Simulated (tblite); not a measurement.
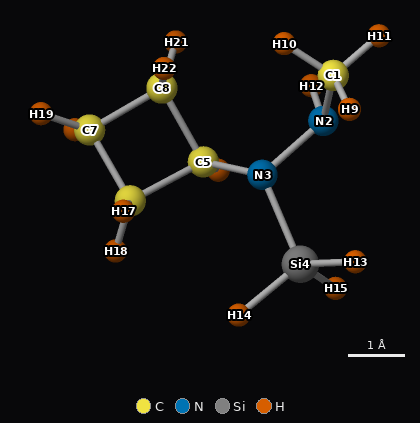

Fig. 1: The input geometry (ball-and-stick view, seen at a tilt; atoms are numbered from 1 in the order of the input). Bond lengths as drawn: C–C 1.54 to 1.55 Å, C–H 1.09 to 1.10 Å, C–N 1.47 Å, H–N 1.02 Å, H–Si 1.48 to 1.50 Å, N–N 1.49 Å and N–Si 1.76 Å.

**Run report: C5H14N2Si, geometry relaxation (part 1 of 4)**

System: C5H14N2Si, SMILES CNN([SiH3])C1CCC1.
Method: GFN2-xTB geometry optimisation, gas phase (tblite 0.8.0).

### What the program printed
```
step      E/eV     max force
  0    -690.65449    3.095
  1    -690.85964    0.973
  2    -690.95061    0.944
  3    -691.00065    0.529
  4    -691.01359    0.208
  5    -691.02033    0.231
  6    -691.02645    0.237
  7    -691.03483    0.239
  8    -691.04249    0.249
  9    -691.04880    0.158
 10    -691.05260    0.136
 11    -691.05498    0.113
 12    -691.05702    0.132
 13    -691.05919    0.144
 14    -691.06141    0.125
 15    -691.06355    0.123
 16    -691.06538    0.085
 17    -691.06690    0.078
 18    -691.06826    0.068
 19    -691.06965    0.088
 20    -691.07117    0.093
 21    -691.07269    0.084
 22    -691.07411    0.106
 23    -691.07560    0.121
 24    -691.07750    0.124
 25    -691.07997    0.132
 26    -691.08270    0.097
 27    -691.08504    0.104
 28    -691.08667    0.085
 29    -691.08790    0.076
 30    -691.08905    0.064
 31    -691.09020    0.067
 32    -691.09132    0.071
 33    -691.09230    0.075
 34    -691.09315    0.076
 35    -691.09397    0.072
 36    -691.09488    0.087
 37    -691.09586    0.080
 38    -691.09679    0.079
 39    -691.09761    0.070
 40    -691.09841    0.063
 41    -691.09925    0.057
 42    -691.10007    0.064
 43    -691.10084    0.065
 44    -691.10163    0.065
 45    -691.10259    0.071
 46    -691.10375    0.084
 47    -691.10498    0.084
 48    -691.10607    0.080
 49    -691.10687    0.077
 50    -691.10778    0.078
 51    -691.10876    0.073
 52    -691.10997    0.061
 53    -691.11094    0.058
 54    -691.11183    0.074
 55    -691.11248    0.074
 56    -691.11318    0.062
 57    -691.11396    0.071
 58    -691.11492    0.091
 59    -691.11596    0.081
 60    -691.11737    0.096
 61    -691.11854    0.094
 62    -691.12043    0.097
 63    -691.12258    0.088
 64    -691.12439    0.122
 65    -691.12560    0.184
 66    -691.12817    0.120
 67    -691.13070    0.092
 68    -691.13308    0.096
 69    -691.13481    0.110
 70    -691.13630    0.104
 71    -691.13773    0.082
 72    -691.13889    0.070
 73    -691.13962    0.057
 74    -691.14017    0.050
 75    -691.14084    0.052
 76    -691.14148    0.048
 77    -691.14235    0.050
 78    -691.14308    0.049
 79    -691.14374    0.049
 80    -691.14437    0.056
 81    -691.14512    0.055
 82    -691.14595    0.060
 83    -691.14684    0.070
 84    -691.14766    0.069
 85    -691.14846    0.059
 86    -691.14925    0.054
 87    -691.15016    0.060
 88    -691.15081    0.054
 89    -691.15162    0.053
 90    -691.15223    0.048
 91    -691.15282    0.060
 92    -691.15342    0.040
 93    -691.15397    0.043
 94    -691.15434    0.045
 95    -691.15461    0.053
 96    -691.15493    0.041
 97    -691.15536    0.052
 98    -691.15584    0.054
 99    -691.15625    0.042
100    -691.15654    0.052
101    -691.15679    0.042
102    -691.15709    0.045
103    -691.15741    0.039
104    -691.15772    0.035
105    -691.15800    0.035
106    -691.15824    0.035
107    -691.15846    0.037
108    -691.15868    0.034
109    -691.15887    0.035
110    -691.15904    0.024
111    -691.15916    0.025
112    -691.15928    0.028
113    -691.15941    0.037
114    -691.15956    0.031
115    -691.15969    0.027
116    -691.15978    0.024
117    -691.15984    0.020
118    -691.15992    0.023
119    -691.16001    0.022
120    -691.16010    0.021
121    -691.16017    0.018
122    -691.16025    0.024
123    -691.16034    0.024
124    -691.16047    0.030
125    -691.16063    0.031
126    -691.16077    0.026
127    -691.16091    0.023
128    -691.16107    0.028
129    -691.16128    0.040
130    -691.16148    0.034
131    -691.16162    0.029
132    -691.16173    0.028
133    -691.16184    0.020
134    -691.16197    0.024
135    -691.16210    0.025
136    -691.16223    0.025
137    -691.16235    0.022
138    -691.16247    0.022
139    -691.16258    0.021
140    -691.16267    0.019
141    -691.16275    0.017
142    -691.16284    0.019
143    -691.16293    0.020
144    -691.16302    0.021
145    -691.16310    0.020
146    -691.16318    0.018
147    -691.16326    0.017
148    -691.16337    0.022
149    -691.16352    0.027
150    -691.16366    0.029
151    -691.16378    0.028
152    -691.16389    0.035
153    -691.16402    0.038
154    -691.16421    0.033
155    -691.16446    0.038
156    -691.16472    0.037
157    -691.16483    0.062
158    -691.16518    0.036
159    -691.16552    0.028
160    -691.16661    0.055
161    -691.16268    0.246
162    -691.16768    0.062
163    -691.16845    0.059
164    -691.16308    0.335
165    -691.17010    0.054
166    -691.17142    0.053
167    -691.16636    0.315
168    -691.17335    0.080
169    -691.17437    0.105
170    -691.17357    0.198
171    -691.17500    0.135
172    -691.17499    0.145
173    -691.17498    0.142
174    -691.17497    0.143
175    -691.17497    0.142
176    -691.17497    0.143
177    -691.17497    0.142
178    -691.17497    0.143
179    -691.17498    0.143
180    -691.17499    0.144
181    -691.17501    0.145
182    -691.17509    0.147
183    -691.17528    0.149
184    -691.17576    0.151
185    -691.17694    0.172
186    -691.17967    0.241
187    -691.18340    0.245
188    -691.18652    0.182
189    -691.18938    0.319
190    -691.19462    0.239
191    -691.19802    0.205
192    -691.20516    0.277
193    -691.20828    0.432
194    -691.22137    0.219
195    -691.22729    0.156
196    -691.23500    0.206
197    -691.23872    0.153
198    -691.24260    0.127
199    -691.24662    0.120
200    -691.24855    0.122
201    -691.25023    0.076
202    -691.25159    0.072
203    -691.25222    0.080
204    -691.25282    0.101
205    -691.25333    0.050
206    -691.25370    0.054
207    -691.25423    0.052
208    -691.25469    0.047
209    -691.25508    0.040
210    -691.25537    0.038
211    -691.25565    0.035
212    -691.25595    0.042
213    -691.25624    0.041
214    -691.25652    0.032
215    -691.25676    0.032
216    -691.25695    0.027
217    -691.25708    0.022
218    -691.25719    0.021
219    -691.25727    0.016
220    -691.25734    0.014
221    -691.25739    0.013
222    -691.25743    0.014
223    -691.25747    0.015
224    -691.25750    0.015
225    -691.25753    0.013
226    -691.25756    0.011
227    -691.25759    0.012
228    -691.25763    0.013
229    -691.25767    0.011
230    -691.25771    0.012
231    -691.25775    0.013
232    -691.25780    0.021
233    -691.25788    0.026
234    -691.25798    0.021
235    -691.25808    0.024
236    -691.25820    0.022
237    -691.25832    0.024
238    -691.25846    0.024
239    -691.25858    0.018
240    -691.25870    0.019
241    -691.25882    0.022
242    -691.25896    0.022
243    -691.25907    0.022
244    -691.25913    0.016
245    -691.25918    0.012
246    -691.25921    0.011
247    -691.25925    0.011
248    -691.25928    0.010
```

### Trajectory as extended XYZ (Å, eV, eV/Å), 37 of the 249 frames kept, from step=0 to step=248
```
22
Properties=species:S:1:pos:R:3:forces:R:3 step=0 energy=-690.65449
C    -2.0657   -0.8931    1.4027   -0.5330  -0.1520  -0.3170
N    -1.7497   -0.5739    0.0006   -0.1140   0.5710   1.0530
N    -0.6703    0.4478   -0.0194   -0.5610  -1.0730  -1.3890
Si   -1.3516    2.0063   -0.4837   -0.0490  -0.1120   0.1860
C     0.4873   -0.1067   -0.7342   -0.1200   1.3250   2.7950
C     1.7610    0.7379   -0.4662    0.6300  -0.1160  -1.0020
C     2.5201   -0.6008   -0.3478    0.1020   0.2570   1.2190
C     1.1809   -1.2119    0.1070    0.2760  -0.8850  -1.1580
H    -2.4368   -0.0123    1.9411    0.2360  -0.0590  -0.3800
H    -1.2205   -1.3040    1.9474    0.2400  -0.0340   0.1580
H    -2.8753   -1.6410    1.4214    0.2530   0.2100  -0.1600
H    -1.4648   -1.4455   -0.4562    0.2320   0.5280   0.0310
H    -2.4538    2.3569    0.4705    0.5010  -0.2880  -0.3930
H    -0.2693    3.0153   -0.3917   -0.2020  -0.2980   0.0080
H    -1.8445    1.9272   -1.8731   -0.0410   0.1430   0.1640
H     0.3320   -0.3621   -1.7855   -0.0570   0.0400   0.1870
H     1.7750    1.3161    0.4748   -0.3610  -0.5150  -0.5080
H     2.0952    1.3810   -1.2801   -0.0850   0.1320   0.0090
H     3.3256   -0.6316    0.3980   -0.1050  -0.0060  -0.2330
H     2.8946   -0.9911   -1.2936   -0.2150   0.0830   0.0730
H     0.9925   -2.2372   -0.2225    0.0190  -0.0720   0.0820
H     1.0277   -1.1579    1.1896   -0.0460   0.3220  -0.4250
22
Properties=species:S:1:pos:R:3:forces:R:3 step=7 energy=-691.03483
C    -2.0627   -0.9013    1.4144   -0.0260   0.0280  -0.0880
N    -1.7758   -0.5517    0.0305    0.1940   0.0250   0.1370
N    -0.7194    0.4357   -0.0619   -0.0480  -0.0580  -0.0300
Si   -1.3522    1.9914   -0.5051   -0.0050  -0.0780   0.0620
C     0.4860   -0.0843   -0.6464   -0.0090   0.1440   0.1570
C     1.7769    0.7339   -0.4906    0.1020  -0.0140   0.0520
C     2.5299   -0.5968   -0.3169   -0.0350   0.0230   0.0480
C     1.1948   -1.2400    0.0833    0.0640  -0.0140   0.0200
H    -2.4166    0.0009    1.9144    0.0500  -0.0700   0.0050
H    -1.2076   -1.3087    1.9741   -0.0750   0.0510  -0.0780
H    -2.8670   -1.6389    1.3999    0.0590   0.0440   0.0500
H    -1.4628   -1.3834   -0.4698   -0.0960   0.0870  -0.0320
H    -2.4136    2.3066    0.4476   -0.0010  -0.1020  -0.0010
H    -0.2734    2.9676   -0.3854    0.0970  -0.0320  -0.0080
H    -1.8691    1.9693   -1.8716   -0.0930   0.1110  -0.1230
H     0.3383   -0.3414   -1.7008   -0.0720  -0.0850  -0.1870
H     1.7536    1.2953    0.4418    0.0060   0.0300  -0.0580
H     2.0809    1.3881   -1.3078   -0.0990  -0.0900   0.0400
H     3.3397   -0.6303    0.4131   -0.0930   0.0280  -0.0660
H     2.8838   -0.9820   -1.2734    0.0310   0.0220   0.0730
H     0.9955   -2.2602   -0.2454    0.0310   0.0500  -0.0020
H     1.0304   -1.1505    1.1550    0.0190  -0.1010   0.0320
22
Properties=species:S:1:pos:R:3:forces:R:3 step=14 energy=-691.06141
C    -2.0541   -0.8960    1.4152    0.0060   0.0080  -0.0140
N    -1.7672   -0.5328    0.0406   -0.1170   0.0160  -0.0290
N    -0.7171    0.4436   -0.0703   -0.0740  -0.0520   0.0610
Si   -1.3555    1.9877   -0.5256    0.0020   0.0090   0.0480
C     0.4880   -0.0851   -0.6343   -0.0480   0.0030   0.0730
C     1.7756    0.7339   -0.4870   -0.0050   0.0160  -0.0260
C     2.5287   -0.5902   -0.3009    0.0390   0.0200   0.0070
C     1.1991   -1.2437    0.0918    0.0520  -0.0480   0.0120
H    -2.4020    0.0001    1.9262    0.0200   0.0050   0.0200
H    -1.2029   -1.3064    1.9701    0.0540  -0.0230  -0.0030
H    -2.8590   -1.6308    1.4072    0.0240   0.0200  -0.0120
H    -1.5046   -1.3513   -0.5037   -0.0400  -0.0010   0.0100
H    -2.4130    2.2413    0.4462   -0.0210   0.0010   0.0070
H    -0.2424    2.9230   -0.3930    0.0240   0.0420  -0.0170
H    -1.9040    2.0399   -1.8867    0.0020   0.0280  -0.0100
H     0.3264   -0.3564   -1.6881    0.0530  -0.0540  -0.1000
H     1.7597    1.3188    0.4296   -0.0220   0.0090  -0.0190
H     2.0516    1.3685   -1.3239    0.0470   0.0100  -0.0290
H     3.3328   -0.6151    0.4292   -0.0020   0.0300   0.0640
H     2.8981   -0.9743   -1.2488    0.0340  -0.0260  -0.0310
H     1.0096   -2.2552   -0.2612    0.0040  -0.0350  -0.0400
H     1.0418   -1.1999    1.1667   -0.0320   0.0230   0.0280
22
Properties=species:S:1:pos:R:3:forces:R:3 step=21 energy=-691.07269
C    -2.0484   -0.8938    1.4168    0.0180   0.0010  -0.0040
N    -1.8010   -0.5177    0.0389    0.0300   0.0260  -0.0550
N    -0.7305    0.4324   -0.0849    0.0360   0.0360  -0.0300
Si   -1.3514    1.9918   -0.5145   -0.0080   0.0250  -0.0380
C     0.4828   -0.1009   -0.6347    0.0000   0.0060  -0.0080
C     1.7679    0.7302   -0.4976   -0.0250   0.0220  -0.0150
C     2.5329   -0.5828   -0.2863    0.0050   0.0120   0.0360
C     1.2070   -1.2522    0.0955   -0.0140  -0.0160  -0.0090
H    -2.3757   -0.0042    1.9506   -0.0020   0.0270   0.0250
H    -1.1786   -1.3097    1.9351    0.0520  -0.0570   0.0320
H    -2.8527   -1.6267    1.4203   -0.0190  -0.0160   0.0280
H    -1.5707   -1.3382   -0.5156   -0.0250  -0.0210  -0.0550
H    -2.4260    2.2157    0.4505    0.0700   0.0330  -0.0060
H    -0.2245    2.9212   -0.4069   -0.0560  -0.0170   0.0520
H    -1.9059    2.0927   -1.8749    0.0200  -0.0180   0.0290
H     0.3436   -0.3889   -1.6898   -0.0560   0.0000  -0.0350
H     1.7485    1.3366    0.4041   -0.0350  -0.0100   0.0260
H     2.0553    1.3519   -1.3410   -0.0260  -0.0110  -0.0550
H     3.3186   -0.5809    0.4637    0.0250  -0.0010   0.0430
H     2.9291   -0.9743   -1.2218    0.0130  -0.0040   0.0250
H     1.0313   -2.2594   -0.2782    0.0040  -0.0320   0.0180
H     1.0383   -1.2232    1.1697   -0.0060   0.0140  -0.0030
22
Properties=species:S:1:pos:R:3:forces:R:3 step=28 energy=-691.08667
C    -2.0196   -0.8982    1.4151    0.0040  -0.0280   0.0110
N    -1.8266   -0.4992    0.0335    0.0230   0.0170  -0.0070
N    -0.7375    0.4189   -0.1207    0.0330   0.0220  -0.0140
Si   -1.3412    1.9946   -0.5136    0.0110   0.0150  -0.0090
C     0.4763   -0.1292   -0.6608   -0.0070  -0.0320  -0.0070
C     1.7494    0.7210   -0.5212   -0.0450  -0.0280  -0.0280
C     2.5382   -0.5678   -0.2475   -0.0430  -0.0170  -0.0120
C     1.2125   -1.2621    0.0938   -0.0420   0.0160   0.0090
H    -2.3122   -0.0138    1.9798    0.0600   0.0130  -0.0010
H    -1.1367   -1.3431    1.8871    0.0310  -0.0100   0.0100
H    -2.8350   -1.6171    1.4536   -0.0420  -0.0300  -0.0390
H    -1.6784   -1.3102   -0.5634    0.0330   0.0210  -0.0010
H    -2.3925    2.2316    0.4683   -0.0190  -0.0090   0.0270
H    -0.2333    2.9363   -0.3677    0.0450  -0.0130   0.0100
H    -1.8977    2.1366   -1.8674    0.0110  -0.0350   0.0020
H     0.3293   -0.4297   -1.7140    0.0120  -0.0050   0.0480
H     1.6905    1.3485    0.3658    0.0120   0.0250  -0.0800
H     2.0371    1.3119   -1.3874    0.0120   0.0360   0.0460
H     3.2946   -0.5307    0.5350   -0.0680   0.0150   0.0000
H     2.9868   -0.9745   -1.1522    0.0030   0.0150  -0.0020
H     1.0697   -2.2763   -0.2798    0.0030   0.0310   0.0430
H     1.0159   -1.2283    1.1630   -0.0260  -0.0200  -0.0070
22
Properties=species:S:1:pos:R:3:forces:R:3 step=34 energy=-691.09315
C    -1.9998   -0.9078    1.4123    0.0160   0.0090  -0.0070
N    -1.8306   -0.4875    0.0325   -0.0150  -0.0150   0.0140
N    -0.7387    0.4203   -0.1355   -0.0030  -0.0280   0.0180
Si   -1.3332    2.0032   -0.5099    0.0210  -0.0320   0.0230
C     0.4675   -0.1418   -0.6731    0.0120   0.0040  -0.0140
C     1.7340    0.7159   -0.5426    0.0140   0.0170   0.0100
C     2.5271   -0.5608   -0.2320   -0.0020   0.0110   0.0120
C     1.2037   -1.2646    0.0981   -0.0040   0.0250  -0.0050
H    -2.2568   -0.0209    1.9919    0.0080  -0.0330   0.0020
H    -1.1127   -1.3693    1.8651   -0.0430  -0.0340  -0.0530
H    -2.8306   -1.6127    1.4534    0.0410   0.0390  -0.0030
H    -1.7114   -1.2863   -0.5870    0.0320   0.0030   0.0180
H    -2.3767    2.2341    0.4823   -0.0250  -0.0030   0.0070
H    -0.2196    2.9347   -0.3447    0.0330   0.0040  -0.0220
H    -1.8886    2.1407   -1.8632    0.0030   0.0050  -0.0060
H     0.3203   -0.4583   -1.7209   -0.0170   0.0030   0.0280
H     1.6639    1.3653    0.3257   -0.0060   0.0090   0.0260
H     2.0318    1.3056   -1.4057   -0.0040  -0.0450  -0.0460
H     3.2561   -0.5005    0.5729    0.0050   0.0160   0.0040
H     3.0099   -0.9711   -1.1180   -0.0350  -0.0150   0.0250
H     1.0819   -2.2838   -0.2672   -0.0350   0.0300  -0.0130
H     0.9922   -1.2348    1.1648    0.0020   0.0280  -0.0170
22
Properties=species:S:1:pos:R:3:forces:R:3 step=41 energy=-691.09925
C    -1.9758   -0.9210    1.4040   -0.0160  -0.0300  -0.0040
N    -1.8357   -0.4768    0.0293   -0.0150  -0.0240   0.0290
N    -0.7383    0.4205   -0.1402   -0.0400   0.0150   0.0250
Si   -1.3186    2.0094   -0.4972   -0.0170   0.0240   0.0020
C     0.4586   -0.1488   -0.6822   -0.0110   0.0410   0.0000
C     1.7198    0.7147   -0.5650    0.0410   0.0160  -0.0080
C     2.5153   -0.5461   -0.2050    0.0060  -0.0180  -0.0040
C     1.1925   -1.2554    0.1057   -0.0170  -0.0150   0.0220
H    -2.1852   -0.0409    2.0124    0.0250  -0.0430  -0.0070
H    -1.0937   -1.4295    1.8120   -0.0340  -0.0100  -0.0060
H    -2.8266   -1.5988    1.4533   -0.0180   0.0120   0.0110
H    -1.7290   -1.2675   -0.6028    0.0050  -0.0090  -0.0040
H    -2.3664    2.2321    0.4955    0.0230   0.0110  -0.0180
H    -0.1902    2.9269   -0.3362   -0.0240   0.0020  -0.0120
H    -1.8718    2.1513   -1.8511   -0.0040   0.0270  -0.0060
H     0.2992   -0.4828   -1.7212   -0.0070   0.0130  -0.0250
H     1.6354    1.3898    0.2817    0.0190   0.0290  -0.0030
H     2.0231    1.2688   -1.4481    0.0180   0.0170  -0.0380
H     3.2199   -0.4567    0.6181    0.0240  -0.0040  -0.0030
H     3.0192   -0.9769   -1.0668    0.0400  -0.0100  -0.0160
H     1.0739   -2.2717   -0.2632    0.0130  -0.0530   0.0090
H     0.9635   -1.2211    1.1662   -0.0090   0.0060   0.0560
```
